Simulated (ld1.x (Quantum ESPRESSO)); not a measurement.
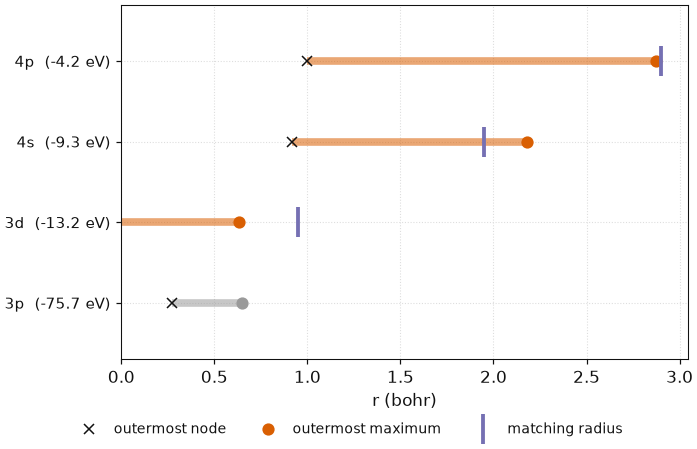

**Figure 1.** Outer shells of the all-electron reference atom: each bar runs from the outermost node (or the nucleus) to the outermost maximum of u(r); the tick is the radius chosen for the pseudo-wave. Shells without a tick have no pseudo-wave of their own. Levels, nodes and maxima are from ld1.x, scalar-relativistic.

- Radii against the shells: 3d: 0.95 bohr, outside the maximum; 4s: 1.95 bohr, between node and maximum; 4p: 2.90 bohr, outside the maximum.

Pseudopotential generation: Ni (part 1 of 2)

- system: nickel (Ni, Z = 28), core [Ar], reference valence 3d8 4s1.5 4p0 (an ion of charge +0.5), valence charge 10.
- method: PAW potential, PBE, scalar-relativistic, made with ld1.x (Quantum ESPRESSO) 7.5

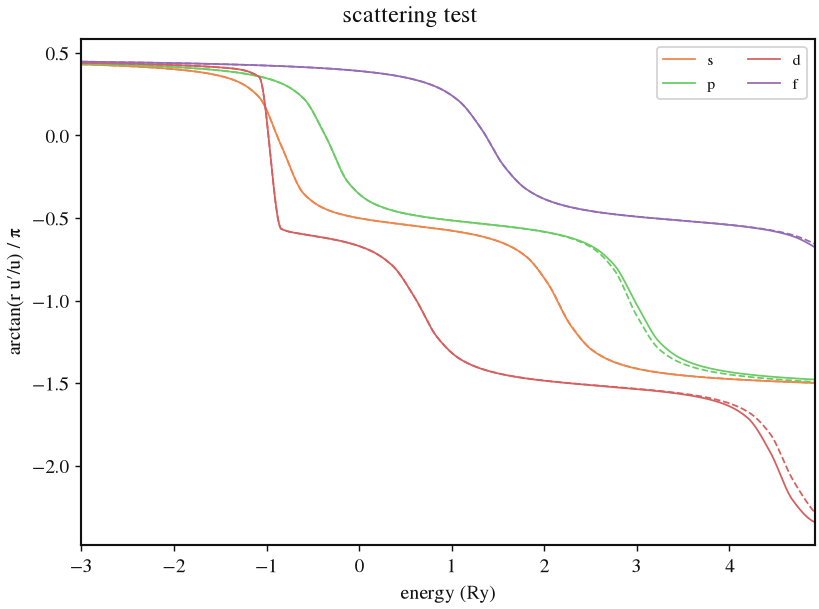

**Figure 2.** Unwrapped phase arctan(r u′/u) in units of π against energy, all-electron (solid) and pseudo (dashed); the pseudo phase is matched to the all-electron one at the reference energy. Here u = r R(r). A near-vertical step is a level narrower than the spacing of the points behind the curves.

- Ghost states: the plot shows none: the two phases stay within 0.42 rad of each other in all channels drawn. The separate test gives: ghost state below the valence levels: s at -154.1 eV. The bound ghosts lie below the range of the plot.
- First channel to depart above its reference energy: the p channel: its phase error passes 0.05 rad 2.9 Ry above its reference energy, against 4.6 Ry for f.
- Range over which the phases agree within 0.05 rad: s: over the whole range drawn; p: up to about 2.6 Ry; d: up to about 4.0 Ry; f: up to about 4.9 Ry.

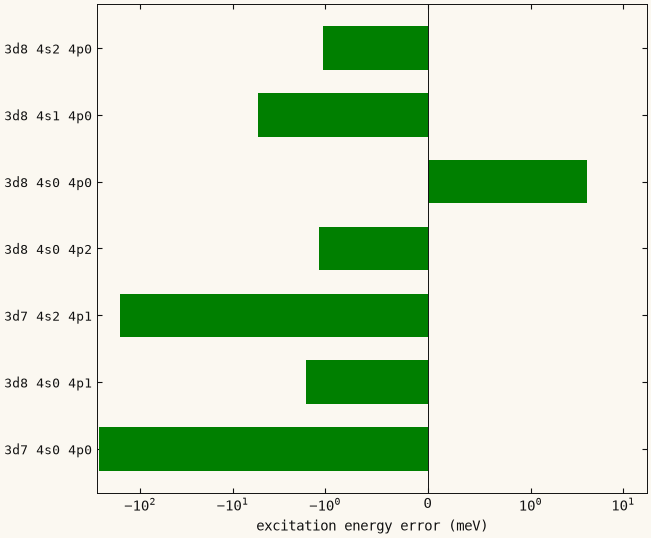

**Figure 3.** Errors, all-electron minus pseudo, of the energies of valence configurations relative to the unpolarised reference 3d8 4s1.5 4p0.

- Worst configuration: 3d7 4s0 4p0 (charge +3): the error is -279 meV on an all-electron energy of +60.42 eV relative to the reference, or 0.46 %.
- Configurations within 10 meV and within 50 meV: 5 and 5 of 7.
- Errors in meV: 3d8 4s2 4p0: -1.1; 3d8 4s1 4p0: -5.3; 3d8 4s0 4p0: +4.1; 3d8 4s0 4p2: -1.2; 3d7 4s2 4p1: -164; 3d8 4s0 4p1: -1.6; 3d7 4s0 4p0: -279. The potential isn't sound: its ghost test gives ghost state below the valence levels: s at -154.1 eV.

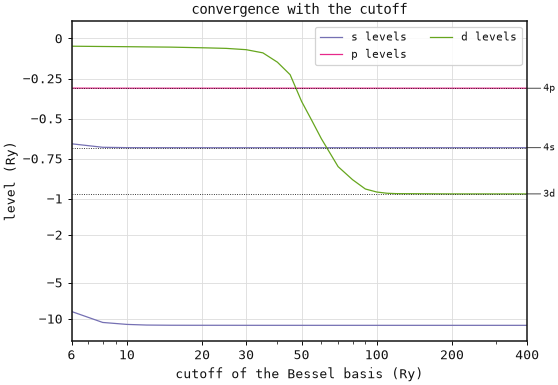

**Figure 4.** The pseudo-atom Hamiltonian at the reference potential is diagonalised in spherical Bessel functions (20 bohr box) up to the cutoff. Curves: the lowest levels of each channel that holds a bound state. Dotted lines: the all-electron valence levels.

- Ghost states: ghost state below the valence levels: s at -154.1 eV. A ghost is a state of the pseudo-atom that lies below a valence level of its channel, or is bound in a channel without one, and matches no all-electron valence level; bound levels above the valence ones can be real empty states. In Ry: s -11.33.
- Onset of the ghost: the lowest s curve lies clearly below the lowest valence level of its channel already at the lowest cutoff, 6 Ry, and ends at -11.33 Ry.
- All-electron valence levels: 4s: -0.68 Ry; 4p: -0.31 Ry; 3d: -0.97 Ry.

Input and output of the run follow.

### Input file
```
 &input
   title='Ni', zed=28., rel=1, dft='PBE', iswitch=3,
   config='[Ar] 3d8 4s1.5 4p0 4f-2',
   nld=4, rlderiv=3.15, eminld=-3.0, emaxld=5.0, deld=0.02
 /
 &inputp
   pseudotype=3, lpaw=.true., tm=.true., lloc=-2, rcloc=2.45,
   nlcc=.false.,
   which_augfun='BG', rmatch_augfun=0.75,
   file_pseudopw='Ni.UPF', file_wfcaegen='ae.wfc', file_wfcncgen='nc.wfc', file_beta='beta', file_chi='chi', file_wfcusgen='us.wfc'
 /
8
4S  1  0   1.50   0.00  1.60  1.95  0.0
4S  1  0   0.00   0.10  1.60  1.95  0.0
4P  2  1   0.00   0.00  2.35  2.90  0.0
4P  2  1   0.00   0.85  2.35  2.90  0.0
3D  3  2   8.00   0.00  0.70  0.95  0.0
3D  3  2   0.00   0.30  0.70  0.95  0.0
4F  4  3  -2.00   0.25  2.20  2.80  0.0
4F  4  3  -2.00   2.05  2.20  2.80  0.0
 &test
   configts(1)='3d8 4s1.5 4p0'
 /
```

### Input of the test run
```
 &input
   title='Ni', zed=28., rel=1, dft='PBE', iswitch=2,
   config='[Ar] 3d8 4s1.5 4p0 4f-2'
 /
 &test
   file_pseudo='Ni.UPF', nconf=8,
   configts(1)='3d8 4s1.5 4p0',
   configts(2)='3d8 4s2 4p0',
   configts(3)='3d8 4s1 4p0',
   configts(4)='3d8 4s0 4p0',
   configts(5)='3d8 4s0 4p2',
   configts(6)='3d7 4s2 4p1',
   configts(7)='3d8 4s0 4p1',
   configts(8)='3d7 4s0 4p0'
 /
```

Launched with:
```bash
ld1.x < Ni.in > Ni.out
```

### Log
```
     Program LD1 v.7.5
     --------------------------- All-electron run ----------------------------

     Ni
     scalar relativistic calculation

     atomic number is 28.00
     dft =PBE   lsd =0 sic =0 latt =0  beta=0.20 tr2=1.0E-14
     Exchange-correlation= PBE
                           (   1   4   3   4   0   0   0)
     mesh =1195 r(mesh) =  98.77016 a.u. xmin = -7.00 dx = 0.01250
     1 Ry =  13.60569312 eV, c = 137.03599908

     n l     nl                  e(Ry)          e(Ha)          e(eV)
     1 0     1S 1( 2.00)      -603.9070      -301.9535     -8216.5734
     2 0     2S 1( 2.00)       -72.4780       -36.2390      -986.1129
     2 1     2P 1( 6.00)       -62.3982       -31.1991      -848.9711
     3 0     3S 1( 2.00)        -8.4823        -4.2412      -115.4076
     3 1     3P 1( 6.00)        -5.5671        -2.7835       -75.7436
     3 2     3D 1( 8.00)        -0.9703        -0.4852       -13.2018
     4 0     4S 1( 1.50)        -0.6820        -0.3410        -9.2789
     4 1     4P 1( 0.00)        -0.3105        -0.1552        -4.2244

     final scf error:  5.8E-15 reached in  31 iterations

     Etot =   -3040.804182 Ry,   -1520.402091 Ha,  -41372.248545 eV

     Ekin =    3083.051428 Ry,    1541.525714 Ha,   41947.051607 eV
     Encl =   -7289.787350 Ry,   -3644.893675 Ha,  -99182.609611 eV
     Eh   =    1292.197811 Ry,     646.098906 Ha,   17581.246872 eV
     Exc  =    -126.266071 Ry,     -63.133035 Ha,   -1717.937412 eV

     normalization and overlap integrals

     s(1S/1S) =  1.000000  <r> =   0.0541  <r2> =    0.0039  r(max) =   0.0353
     s(2S/2S) =  1.000000  <r> =   0.2449  <r2> =    0.0708  r(max) =   0.2055
     s(2P/2P) =  1.000000  <r> =   0.2153  <r2> =    0.0569  r(max) =   0.1641
     s(3S/3S) =  1.000000  <r> =   0.7402  <r2> =    0.6330  r(max) =   0.6410
     s(3P/3P) =  1.000000  <r> =   0.7787  <r2> =    0.7163  r(max) =   0.6491
     s(3D/3D) =  1.000000  <r> =   1.0014  <r2> =    1.3484  r(max) =   0.6331
     s(4S/4S) =  1.000000  <r> =   2.6607  <r2> =    8.1988  r(max) =   2.1821
     s(4P/4P) =  1.000000  <r> =   3.6534  <r2> =   15.7195  r(max) =   2.8728

     ------------------------ End of All-electron run ------------------------

     --------------------- Generating PAW atomic setup --------------------

      Generating local potential from pseudized AE potential:
      Matching radius rcloc =   2.4500
      Enforcing V''(0)=0 (lloc=-2)

      Local pseudo, rcloc= 2.442 Estimated cut-off energy=     5.12 Ry

      Computing core charge for PAW:

       r > 0.39 : true rho core
       r < 0.39 : rho core = a sin(br)/r    a=  34.08  b=   5.69

      Integrated core pseudo-charge :  10.22
      Wfc-us  4S rcutus= 1.950  Estimated cut-off energy=    11.27 Ry
      Wfc-us  4S rcutus= 1.950  Estimated cut-off energy=    12.34 Ry
      Wfc-us  4P rcutus= 2.909  Estimated cut-off energy=     8.86 Ry
      Wfc-us  4P rcutus= 2.909  Estimated cut-off energy=    12.57 Ry
      Wfc-us  3D rcutus= 0.944  Estimated cut-off energy=   127.48 Ry
      Wfc-us  3D rcutus= 0.944  Estimated cut-off energy=   132.85 Ry
      Wfc-us  4F rcutus= 2.767  Estimated cut-off energy=    18.31 Ry
      Wfc-us  4F rcutus= 2.767  Estimated cut-off energy=    20.29 Ry

     Required augmentation: BG   radius:    0.750000
     Message from routine us2paw:
     WARNING: using Bloechl style augmentation functions is not a good idea, as analytical overlap are not implemented in pwscf: use BESSEL or GAUSS instead.
     Message from routine us2paw:
     WARNING: using Bloechl style augmentation functions is not a good idea, as analytical overlap are not implemented in pwscf: use BESSEL or GAUSS instead.
     Message from routine us2paw:
     WARNING: using Bloechl style augmentation functions is not a good idea, as analytical overlap are not implemented in pwscf: use BESSEL or GAUSS instead.
     Message from routine us2paw:
     WARNING: using Bloechl style augmentation functions is not a good idea, as analytical overlap are not implemented in pwscf: use BESSEL or GAUSS instead.
     Message from routine us2paw:
     WARNING: using Bloechl style augmentation functions is not a good idea, as analytical overlap are not implemented in pwscf: use BESSEL or GAUSS instead.
     Message from routine us2paw:
     WARNING: using Bloechl style augmentation functions is not a good idea, as analytical overlap are not implemented in pwscf: use BESSEL or GAUSS instead.
     Message from routine us2paw:
     WARNING: using Bloechl style augmentation functions is not a good idea, as analytical overlap are not implemented in pwscf: use BESSEL or GAUSS instead.
     Message from routine us2paw:
     WARNING: using Bloechl style augmentation functions is not a good idea, as analytical overlap are not implemented in pwscf: use BESSEL or GAUSS instead.
     Message from routine us2paw:
     WARNING: using Bloechl style augmentation functions is not a good idea, as analytical overlap are not implemented in pwscf: use BESSEL or GAUSS instead.
     Message from routine us2paw:
     WARNING: using Bloechl style augmentation functions is not a good idea, as analytical overlap are not implemented in pwscf: use BESSEL or GAUSS instead.
     Message from routine us2paw:
     WARNING: using Bloechl style augmentation functions is not a good idea, as analytical overlap are not implemented in pwscf: use BESSEL or GAUSS instead.
     Message from routine us2paw:
     WARNING: using Bloechl style augmentation functions is not a good idea, as analytical overlap are not implemented in pwscf: use BESSEL or GAUSS instead.
     Message from routine us2paw:
     WARNING: using Bloechl style augmentation functions is not a good idea, as analytical overlap are not implemented in pwscf: use BESSEL or GAUSS instead.
     Message from routine us2paw:
     WARNING: using Bloechl style augmentation functions is not a good idea, as analytical overlap are not implemented in pwscf: use BESSEL or GAUSS instead.
     Message from routine us2paw:
     WARNING: using Bloechl style augmentation functions is not a good idea, as analytical overlap are not implemented in pwscf: use BESSEL or GAUSS instead.
     Message from routine us2paw:
     WARNING: using Bloechl style augmentation functions is not a good idea, as analytical overlap are not implemented in pwscf: use BESSEL or GAUSS instead.
     Message from routine us2paw:
     WARNING: using Bloechl style augmentation functions is not a good idea, as analytical overlap are not implemented in pwscf: use BESSEL or GAUSS instead.
     Message from routine us2paw:
     WARNING: using Bloechl style augmentation functions is not a good idea, as analytical overlap are not implemented in pwscf: use BESSEL or GAUSS instead.
     Message from routine us2paw:
     WARNING: using Bloechl style augmentation functions is not a good idea, as analytical overlap are not implemented in pwscf: use BESSEL or GAUSS instead.
     Message from routine us2paw:
     WARNING: using Bloechl style augmentation functions is not a good idea, as analytical overlap are not implemented in pwscf: use BESSEL or GAUSS instead.
     Message from routine us2paw:
     WARNING: using Bloechl style augmentation functions is not a good idea, as analytical overlap are not implemented in pwscf: use BESSEL or GAUSS instead.
     Message from routine us2paw:
     WARNING: using Bloechl style augmentation functions is not a good idea, as analytical overlap are not implemented in pwscf: use BESSEL or GAUSS instead.
     Message from routine us2paw:
     WARNING: using Bloechl style augmentation functions is not a good idea, as analytical overlap are not implemented in pwscf: use BESSEL or GAUSS instead.
     Message from routine us2paw:
     WARNING: using Bloechl style augmentation functions is not a good idea, as analytical overlap are not implemented in pwscf: use BESSEL or GAUSS instead.
     Message from routine us2paw:
     WARNING: using Bloechl style augmentation functions is not a good idea, as analytical overlap are not implemented in pwscf: use BESSEL or GAUSS instead.
     Message from routine us2paw:
     WARNING: using Bloechl style augmentation functions is not a good idea, as analytical overlap are not implemented in pwscf: use BESSEL or GAUSS instead.
     Message from routine us2paw:
     WARNING: using Bloechl style augmentation functions is not a good idea, as analytical overlap are not implemented in pwscf: use BESSEL or GAUSS instead.
     Message from routine us2paw:
     WARNING: using Bloechl style augmentation functions is not a good idea, as analytical overlap are not implemented in pwscf: use BESSEL or GAUSS instead.
     Message from routine us2paw:
     WARNING: using Bloechl style augmentation functions is not a good idea, as analytical overlap are not implemented in pwscf: use BESSEL or GAUSS instead.
     Gaussians generated with zeta:    58.777778

     Estimated PAW energy = -184.923629 Ryd

     The PAW screened D coefficients
     0.23563     0.25883     0.00000     0.00000     0.00000     0.00000
     0.00000     0.00000
     0.25883     0.28269     0.00000     0.00000     0.00000     0.00000
     0.00000     0.00000
     0.00000     0.00000     0.08995     0.08979     0.00000     0.00000
     0.00000     0.00000
     0.00000     0.00000     0.08979     0.09478     0.00000     0.00000
     0.00000     0.00000
     0.00000     0.00000     0.00000     0.00000    -9.40750    -5.95216
     0.00000     0.00000
     0.00000     0.00000     0.00000     0.00000    -5.95216    -3.90017
     0.00000     0.00000
     0.00000     0.00000     0.00000     0.00000     0.00000     0.00000
    -0.01759    -0.02938
     0.00000     0.00000     0.00000     0.00000     0.00000     0.00000
    -0.02938    -0.03262

     The PAW descreened D coefficients (US)
    -0.21201    -0.24616     0.00000     0.00000     0.00000     0.00000
     0.00000     0.00000
    -0.24616    -0.28479     0.00000     0.00000     0.00000     0.00000
     0.00000     0.00000
     0.00000     0.00000    -0.65828    -0.76164     0.00000     0.00000
     0.00000     0.00000
     0.00000     0.00000    -0.76164    -0.90287     0.00000     0.00000
     0.00000     0.00000
     0.00000     0.00000     0.00000     0.00000    -7.56219    -4.66461
     0.00000     0.00000
     0.00000     0.00000     0.00000     0.00000    -4.66461    -2.99129
     0.00000     0.00000
     0.00000     0.00000     0.00000     0.00000     0.00000     0.00000
    -0.06192    -0.03085
     0.00000     0.00000     0.00000     0.00000     0.00000     0.00000
    -0.03085     0.05690

     ------------------- End of pseudopotential generation -------------------

     --------------------------- All-electron run ----------------------------

     Ni
     scalar relativistic calculation

     atomic number is 28.00
     dft = SLA  PW   PBX  PBC   lsd =0 sic =0 latt =0  beta=0.20 tr2=1.0E-14
     Exchange-correlation=  SLA  PW   PBX  PBC
                           (   1   4   3   4   0   0   0)
     mesh =1195 r(mesh) =  98.77016 a.u. xmin = -7.00 dx = 0.01250
     1 Ry =  13.60569312 eV, c = 137.03599908

     n l     nl                  e(Ry)          e(Ha)          e(eV)
     1 0     1S 1( 2.00)      -603.9070      -301.9535     -8216.5734
     2 0     2S 1( 2.00)       -72.4780       -36.2390      -986.1129
     2 1     2P 1( 6.00)       -62.3982       -31.1991      -848.9711
     3 0     3S 1( 2.00)        -8.4823        -4.2412      -115.4076
     3 1     3P 1( 6.00)        -5.5671        -2.7835       -75.7436
     3 2     3D 1( 8.00)        -0.9703        -0.4852       -13.2018
     4 0     4S 1( 1.50)        -0.6820        -0.3410        -9.2789
     4 1     4P 1( 0.00)        -0.3105        -0.1552        -4.2244

     final scf error:  5.8E-15 reached in  31 iterations

     Etot =   -3040.804182 Ry,   -1520.402091 Ha,  -41372.248545 eV

     Ekin =    3083.051428 Ry,    1541.525714 Ha,   41947.051607 eV
     Encl =   -7289.787350 Ry,   -3644.893675 Ha,  -99182.609611 eV
     Eh   =    1292.197811 Ry,     646.098906 Ha,   17581.246872 eV
     Exc  =    -126.266071 Ry,     -63.133035 Ha,   -1717.937412 eV

     normalization and overlap integrals

     s(1S/1S) =  1.000000  <r> =   0.0541  <r2> =    0.0039  r(max) =   0.0353
     s(2S/2S) =  1.000000  <r> =   0.2449  <r2> =    0.0708  r(max) =   0.2055
     s(2P/2P) =  1.000000  <r> =   0.2153  <r2> =    0.0569  r(max) =   0.1641
     s(3S/3S) =  1.000000  <r> =   0.7402  <r2> =    0.6330  r(max) =   0.6410
     s(3P/3P) =  1.000000  <r> =   0.7787  <r2> =    0.7163  r(max) =   0.6491
     s(3D/3D) =  1.000000  <r> =   1.0014  <r2> =    1.3484  r(max) =   0.6331
     s(4S/4S) =  1.000000  <r> =   2.6607  <r2> =    8.1988  r(max) =   2.1821
     s(4P/4P) =  1.000000  <r> =   3.6534  <r2> =   15.7195  r(max) =   2.8728

     ------------------------ End of All-electron run ------------------------

     Computing logarithmic derivative in   3.15524
     Message from routine run_pseudo:
     Warning: convergence not achieved
     Computing logarithmic derivative in   3.15524
     Computing the partial wave expansion
     R is outside the sphere for l=    0 j= 0.00
     R is outside the sphere for l=    0 j= 0.00
     R is outside the sphere for l=    1 j= 0.00
     R is outside the sphere for l=    1 j= 0.00
     R is outside the sphere for l=    2 j= 0.00
     R is outside the sphere for l=    2 j= 0.00
     R is outside the sphere for l=    3 j= 0.00
     R is outside the sphere for l=    3 j= 0.00

     ---------------------- Testing the pseudopotential ----------------------

     Ni
     scalar relativistic calculation

     atomic number is 28.00   valence charge is 10.00
     dft = SLA  PW   PBX  PBC   lsd =0 sic =0 latt =0  beta=0.20 tr2=1.0E-14
     mesh =1195 r(mesh) =  98.77016 xmin = -7.00 dx = 0.01250

     n l     nl             e AE (Ry)        e PS (Ry)    De AE-PS (Ry)
     3 2     3D   1( 8.00)       -0.97032       -0.97022       -0.00010
     1 0     4S   1( 1.50)       -0.68198       -0.68194       -0.00004
     2 1     4P   1( 0.00)       -0.31049       -0.31045       -0.00004

     eps = 7.2E-10  iter =201

     Etot =   -3040.804182 Ry,   -1520.402091 Ha,  -41372.248545 eV
     Etotps =  -184.923653 Ry,     -92.461826 Ha,   -2516.014474 eV

     Ekin =     148.516422 Ry,      74.258211 Ha,    2020.668868 eV
     Encl =    -278.577091 Ry,    -139.288546 Ha,   -3790.234413 eV
     Ehrt =      71.403416 Ry,      35.701708 Ha,     971.492965 eV
     Ecxc =    -126.266400 Ry,     -63.133200 Ha,   -1717.941894 eV

     ---------------------- End of pseudopotential test ----------------------
```

(Continued in part 2.) Outcome of the run: generated, with a ghost state.

Time and hardware: the calculation behind this took 5.1 s on one thread (processor not recorded).
